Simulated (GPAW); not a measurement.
Atomisation calculation of C2H7Al

C2H7Al, computed with PBE/plane waves, RKS, scalar-relativistic datasets (GPAW 26.7.0).

The geometry comes from this level: PBE0-D4/def2-TZVP.

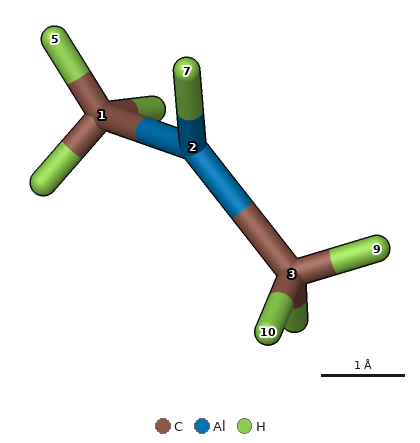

The structure (stick view, seen at a tilt; atoms are numbered from 1 in the order of the input). Sticks mark near contacts.

### The input (atomise.py)
```python
from ase import Atoms
from gpaw import GPAW, PW

# Set up the molecule
molecule = Atoms(["C", "Al", "C", "H", "H", "H", "H", "H", "H", "H"],
    positions=[[ -1.219100,   0.923600,  -0.783300],
               [  0.496800,   0.021800,  -0.536400],
               [  0.903900,  -0.949000,   1.109700],
               [ -2.054000,   0.233200,  -0.621200],
               [ -1.337000,   1.368500,  -1.773800],
               [ -1.340300,   1.723700,  -0.043600],
               [  1.605700,   0.078800,  -1.681200],
               [  0.069000,  -0.980000,   1.814000],
               [  1.201900,  -1.980900,   0.894300],
               [  1.756300,  -0.490900,   1.624500]])
molecule.center(vacuum=4.5)

# DFT calculator
gpaw_calc = GPAW(mode=PW(600), maxiter=100, symmetry="off", xc="PBE", txt="-")
molecule.calc = gpaw_calc

e = molecule.get_potential_energy()
e_mol = {"PBE": e}

# Spin-polarised atoms
e_atom = {}
for symbol in sorted(set(molecule.symbols)):
    atom = Atoms(symbol, cell=molecule.cell, pbc=molecule.pbc)
    atom.center()
    atom.calc = GPAW(mode={"name": "pw", "ecut": 600},
                     xc="PBE",
                     hund=True,
                     maxiter=150,
                     symmetry="off",
                     txt=f'{symbol}_atom.txt')
    e = atom.get_potential_energy()
    e_atom[symbol] = {"PBE": e}

atomisation = {xc: sum(e_atom[x][xc] for x in molecule.symbols) - e_mol[xc] for xc in e_mol}
for xc, de in atomisation.items():
    print(f'{xc:32} {de:9.3f} eV')
```

Hardware: 1 thread of Intel Xeon @ 2.50GHz (Skylake/Cascade Lake), 189 GiB of memory available, shared host.

Launched with:
```bash
python atomise.py > atomise.log
```

### Output
```
__  _  _
 | _ |_)|_||  |
 |__||  | ||/\| - 26.7.0

units:  Angstrom and eV
cores:  1
OpenMP: False

Versions:
  Python: 3.12.14
  ASE:    3.29.0
  Numpy:  2.5.5
  Scipy:  1.18.1
  Libxc:  7.0.0

Input parameters:
  mode=PW(ecut=600.0),
  maxiter=100,
  symmetry=Symmetry(point_group=False, time_reversal=False),
  xc=XC(name='PBE')

Diagonalizing LCAO Hamiltonian
Converting LCAO to pw mode
         .------------------------------.
        /|                              |
       / |                              |
      /  |                              |
     /   |                              |
    /    |                              |
   /     |                              |
  /      |                              |
 *       |                              |
 |       |                              |
 |       |         HH    H              |
 |       |             C                |
 |       |      H  C  AH                |
 |       |         H     H              |
 |       |                              |
 |       .------------------------------.
 |      /                              /
 |     /                              /
 |    /                              /
 |   /                              /
 |  /                              /
 | /                              /
 |/                              /
 *------------------------------*

Atoms  # Å, Bohr magnetons
|   | symbol |        x |        y |        z |    initial magnetic moments |
|---|--------|----------|----------|----------|-----------------------------|
| 0 |      C | 5.334900 | 7.404500 | 5.490500 | ( 0.0000,  0.0000,  0.0000) |
| 1 |     Al | 7.050800 | 6.502700 | 5.737400 | ( 0.0000,  0.0000,  0.0000) |
| 2 |      C | 7.457900 | 5.531900 | 7.383500 | ( 0.0000,  0.0000,  0.0000) |
| 3 |      H | 4.500000 | 6.714100 | 5.652600 | ( 0.0000,  0.0000,  0.0000) |
| 4 |      H | 5.217000 | 7.849400 | 4.500000 | ( 0.0000,  0.0000,  0.0000) |
| 5 |      H | 5.213700 | 8.204600 | 6.230200 | ( 0.0000,  0.0000,  0.0000) |
| 6 |      H | 8.159700 | 6.559700 | 4.592600 | ( 0.0000,  0.0000,  0.0000) |
| 7 |      H | 6.623000 | 5.500900 | 8.087800 | ( 0.0000,  0.0000,  0.0000) |
| 8 |      H | 7.755900 | 4.500000 | 7.168100 | ( 0.0000,  0.0000,  0.0000) |
| 9 |      H | 8.310300 | 5.990000 | 7.898300 | ( 0.0000,  0.0000,  0.0000) |

Unit cell  # Å
| periodic |         x |         y |         z |   lengths |    angles |
|----------|-----------|-----------|-----------|-----------|-----------|
|       no | 12.810300 |  0.000000 |  0.000000 | 12.810300 | 90.000000 |
|       no |  0.000000 | 12.704600 |  0.000000 | 12.704600 | 90.000000 |
|       no |  0.000000 |  0.000000 | 12.587800 | 12.587800 | 90.000000 |

Number of symmetries: 1
Symmetry operations  # r_c * U_cc + t_c -> r_c
|   | kind |            matrix            |
|---|------|------------------------------|
| 0 |  E   |  1, 0, 0,  0, 1, 0,  0, 0, 1 |

BZ-sampling:
  Number of BZ points: 1
  Number of IBZ points: 1

  Monkhorst-Pack size: [1, 1, 1]
  Monkhorst-Pack shift: [0, 0, 0]

K-points  # in reciprocal-cell coordinates
|   |                                coordinates |     weight |
|---|--------------------------------------------|------------|
| 0 | (  0.00000000,   0.00000000,   0.00000000) | 1.00000000 |

Plane wave coefficients: 34170
Cutoff: 600.0 eV

Spin-components: 1 (collinear spins)
Bands:           15
Projectors:      36
Spin-degeneracy: 2
Datatype:        float64

  Storage: CPU
  Wave functions: 8_200_800 bytes (8_200_800 per core)
  Projectors: 17_495_040 bytes (17_495_040 per core)

Parallelization:
  kpt:    1
  domain: 1
  band:   1

Density:
  Valence electrons: 18.0
  Components: 1
  Grid points: [75 72 72]
  Charge: 0.0  # |e|

Potential:
  Grid points: [75 72 72]

species:
  C:
    name:    Carbon
    Z:       6.0
    valence: 4
    core:    2
    charge:  0.0  # [|e|]
    file:    C.PBE.gz
    compensation charges:
      type: gauss
      rc: 0.20  # [Å]
      lmax: 2
    cutoffs:
      filter: 1.14  # [Å]
      core: 1.14  # [Å]
    projectors
    | kind |    occ | energy [eV] | rcut [Å] |
    |------|--------|-------------|----------|
    |   2s |  2.000 |     -13.751 |    0.635 |
    |   2p |  2.000 |      -5.284 |    0.635 |
    |    s |        |      13.461 |    0.635 |
    |    p |        |      21.927 |    0.635 |
    |    d |        |       0.000 |    0.635 |

    Using partial waves for C as LCAO basis

  Al:
    name:    Aluminium
    Z:       13.0
    valence: 3
    core:    10
    charge:  0.0  # [|e|]
    file:    Al.PBE.gz
    compensation charges:
      type: gauss
      rc: 0.34  # [Å]
      lmax: 2
    cutoffs:
      filter: 1.91  # [Å]
      core: 2.36  # [Å]
    projectors
    | kind |    occ | energy [eV] | rcut [Å] |
    |------|--------|-------------|----------|
    |   3s |  2.000 |      -7.753 |    1.085 |
    |   3p |  1.000 |      -2.712 |    1.085 |
    |    s |        |      19.459 |    1.085 |
    |    p |        |      24.499 |    1.085 |
    |    d |        |       0.000 |    1.085 |

    Using partial waves for Al as LCAO basis

  H:
    name:    Hydrogen
    Z:       1.0
    valence: 1
    core:    0
    charge:  0.0  # [|e|]
    file:    H.PBE.gz
    compensation charges:
      type: gauss
      rc: 0.15  # [Å]
      lmax: 2
    cutoffs:
      filter: 0.85  # [Å]
      core: 0.53  # [Å]
    projectors
    | kind |    occ | energy [eV] | rcut [Å] |
    |------|--------|-------------|----------|
    |   1s |  1.000 |      -6.494 |    0.476 |
    |    s |        |      20.717 |    0.476 |
    |    p |        |       0.000 |    0.476 |

    Using partial waves for H as LCAO basis

Reference energy: -8746.110632  # eV

eigensolver:
  PPCG
  Converge bands: occupied
  niter=2

density mixing:
  MSR1-Mixer
  Pratt-step length: 0.05
  Maximum mixing coefficient: 0.75
  Old densities: 10
  SVD Regularization: 0.005
  Good broyden scale: 1.0
  Trust region scale: 1.0
  Backstep threshold: 4.0
  History deletion threshold: 6.0
  Fourier metric: weight=20.0, sigma=0.015

occupation numbers:
  # Zero width

poisson solver:
  ecut: 4800.0  # eV

xc functional:
  name: PBE with 2 nearest neighbor stencil

Initialization done in: 11.400 s

convergence criteria:
- Maximum [total energy] change in last 3 cyles: 0.0005 eV / valence electron
- Maximum integral of absolute [dens]ity change: 0.0001 electrons / valence electron
- Maximum integral of absolute [eigenst]ate change: 4e-08 eV^2 / valence electron
maximum number of iterations: 100

SCF iterations
|iter     |     time |      energy | eigst |  dens |
|---------|----------|-------------|-------|-------|
|iter:   1| 00:00:13 |  -53.743629 | +0.63 |       |
|iter:   2| 00:00:21 |  -52.332416 | -1.00 | -0.44 |
|iter:   3| 00:00:28 |  -46.660377 | -0.08 | -0.48 |
|iter:   4| 00:00:35 |  -46.478640 | -1.19 | -1.15 |
|iter:   5| 00:00:43 |  -46.463466 | -2.44 | -1.50 |
|iter:   6| 00:00:51 |  -46.463572 | -3.75 | -2.25 |
|iter:   7| 00:00:59 |  -46.463799c| -4.76 | -2.53 |
|iter:   8| 00:01:07 |  -46.463832c| -5.70 | -3.04 |
|iter:   9| 00:01:15 |  -46.463832c| -6.88 | -3.91 |
|iter:  10| 00:01:23 |  -46.463832c| -7.85c| -4.49c|

Converged in 10 steps
SCF loop duration: 71.602 s (7.160 s/step)
Energy contributions relative to reference atoms: (reference = -8746.110632)

Energy contributions:
  Kinetic:          48.833338
  Coulomb:         -52.717788
  Zero:              0.039138
  External:          0.000000
  Xc:              -42.618520
  Entropy:           0.000000
  Spinorbit:         0.000000
  ----------------------------
  Free energy:     -46.463832
  Extrapolated:    -46.463832

dipole moment: (-0.102064, -0.004897, 0.104335)  # |e|*Ang

Fermi level: -3.836
Eigenvalues  # (at kpt = [0.000, 0.000, 0.000])
| band index |      eig [eV] | occ [0-2] |
|------------|---------------|-----------|
|          0 |       -16.466 |     2.000 |
|          1 |       -16.224 |     2.000 |
|          2 |        -9.383 |     2.000 |
|          3 |        -9.279 |     2.000 |
|          4 |        -9.119 |     2.000 |
|          5 |        -9.107 |     2.000 |
|          6 |        -9.051 |     2.000 |
|          7 |        -6.391 |     2.000 |
|          8 |        -6.266 |     2.000 |
|          9 |        -1.406 |     0.000 |
|         10 |        -0.595 |     0.000 |
|         11 |         0.153 |     0.000 |
|         12 |         0.335 |     0.000 |
|         13 |         0.652 |     0.000 |
|         14 |         0.741 |     0.000 |

Gap: 4.861 eV
Transition (v -> c):
  (s=0, k=0, n=8, [0.00, 0.00, 0.00]) -> (s=0, k=0, n=9, [0.00, 0.00, 0.00])
No difference between direct/indirect transitions
vacuum-level: 0.236  # V
PBE                                 35.625 eV
```

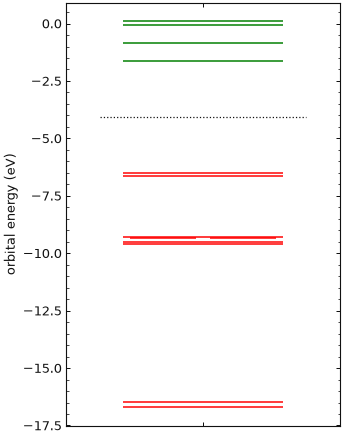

Orbital energies near the frontier; the dotted line parts filled from empty levels, and levels within 0.02 eV of each other stand side by side. Highest filled −6.50 eV, lowest empty −1.64 eV, 4.86 eV apart.

### Key numbers

- outcome: converged
- energy relative to the program's reference atoms: −46.4638 eV
- atomisation energy: 35.625 eV
- HOMO: −6.50 eV
- LUMO: −1.64 eV
- dipole moment: 0.70 D
- wall time: 4.4 min
- peak memory: 2.5 GiB
